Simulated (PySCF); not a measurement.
# C6H7F2O (SMILES O=C[C](F)[C@H]1C[C@H](F)C1) (doublet): what the fields show

```xyz
16

O     1.6070   -0.2983    1.5834
C     2.1160    0.1161    0.5483
C     1.3985    0.4102   -0.6388
F     2.1188    0.8531   -1.6794
C    -0.0455    0.2781   -0.8551
C    -0.6472   -1.0969   -0.4356
C    -1.3758   -0.4369    0.7369
F    -2.7358   -0.6217    0.7223
C    -0.9338    0.9409    0.2403
H     3.2024    0.2929    0.4711
H    -0.2848    0.5805   -1.8751
H     0.0805   -1.8540   -0.1596
H    -1.3338   -1.4899   -1.1812
H    -1.0204   -0.7175    1.7292
H    -0.3968    1.5427    0.9669
H    -1.7568    1.5098   -0.1848
```

Geometry: GFN2-xTB.

The calculation used PySCF, UKS B3LYP, pcH-1 on C F H O, non-relativistic, mean-field spin-orbit, GIAO.

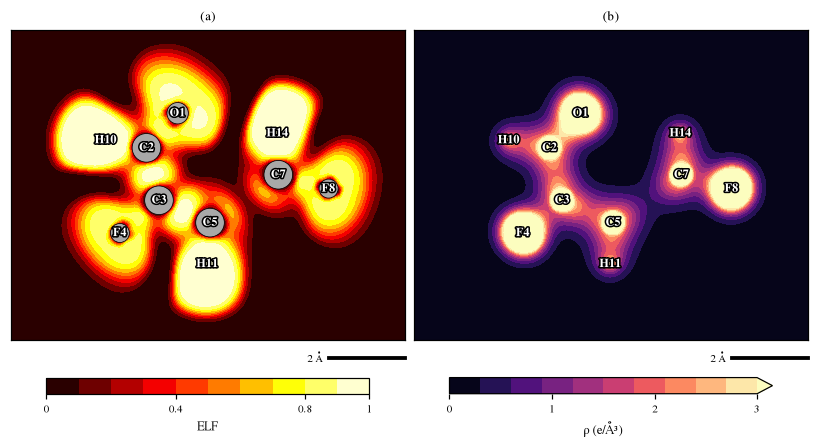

Figure 1. (a) electron localisation function; (b) total electron density on the plane of atoms C3, C5 and H11. Grey discs cover the atomic cores in the ELF map.

### What do the fields say about this system?

The plane passes through O, C, F and H nuclei. C–O (1.23 Å): ρ is about 3.1 e/Å³ halfway; the ELF peaks at about 0.85 between the atoms (a short, multiple covalent bond). C–F (1.34 Å): the density is about 2.3 e/Å³ at the midpoint; the ELF peaks at about 0.85 between the atoms: a shared but strongly polarised pair. C–C (1.42 Å): ρ is about 2.1 e/Å³ halfway; the ELF peaks at about 0.95 between the atoms, as expected for localised, covalent bonding. C–H (1.10 Å): ρ at the midpoint is about 2 e/Å³; the ELF climbs to about 1 towards the hydrogen, as it does in any bond to H (an ordinary covalent bond to hydrogen). C–C (1.47 Å): the density is about 1.9 e/Å³ at the midpoint; the ELF peaks at about 0.95 between the atoms; a covalent bond. The ELF also peaks beside F4, F8 and O1, away from the bonds: non-bonding electrons, paired or unpaired.

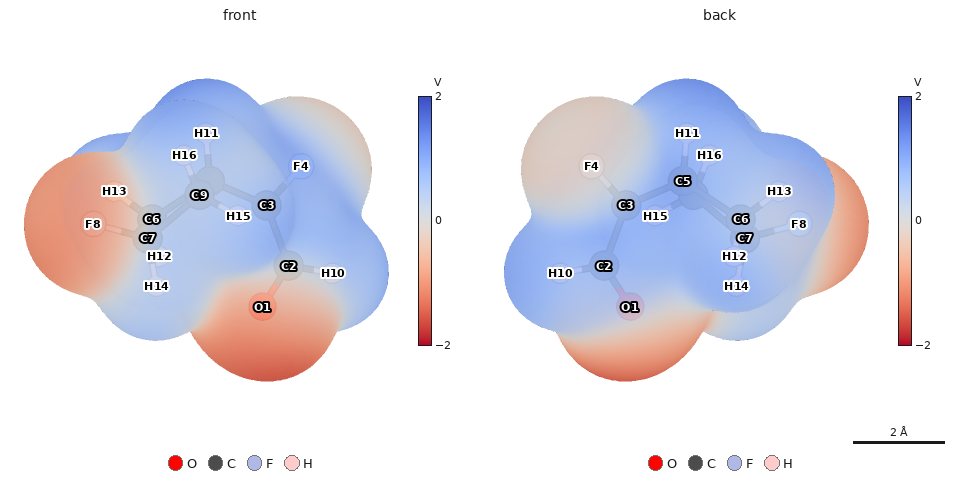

Figure 2. The electrostatic potential painted on the density surface at 0.002 e/bohr³, seen from the front and from behind; red is negative and blue positive.

### Which sites attract a positive test charge, and which a negative one?

A positive charge is drawn to the negative regions and a negative charge to the positive ones. The most negative region (about −1.5 V) lies over O1, the most positive (about +1.2 V) over H11. O1 is a likely acceptor of a hydrogen bond.

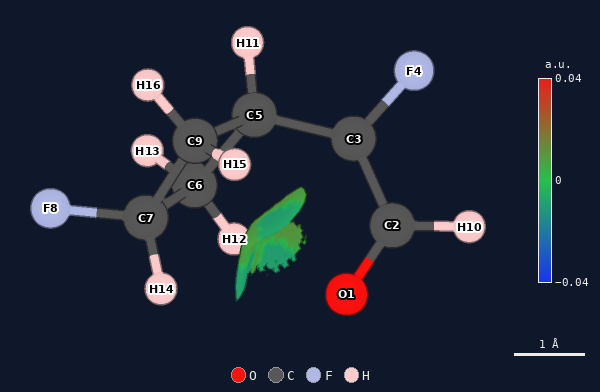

Figure 3. Non-covalent interaction (NCI) plot: the surface where the reduced density gradient is 0.5, for densities under 0.05 a.u., coloured by sign(λ₂)ρ; seen at a tilt.

### What holds or crowds the atoms apart from the covalent bonds?

Between O1 on one side and C7 and H14 on the other: a weak contact, attractive (blue-green) on one side and crowded (olive to red) on the other.

Run time: the PySCF run behind this (16 atoms in its input) took 92 s (wall time) on one thread of Arm Neoverse V2, with a peak memory of 1.1 GiB. The host was shared with other jobs.
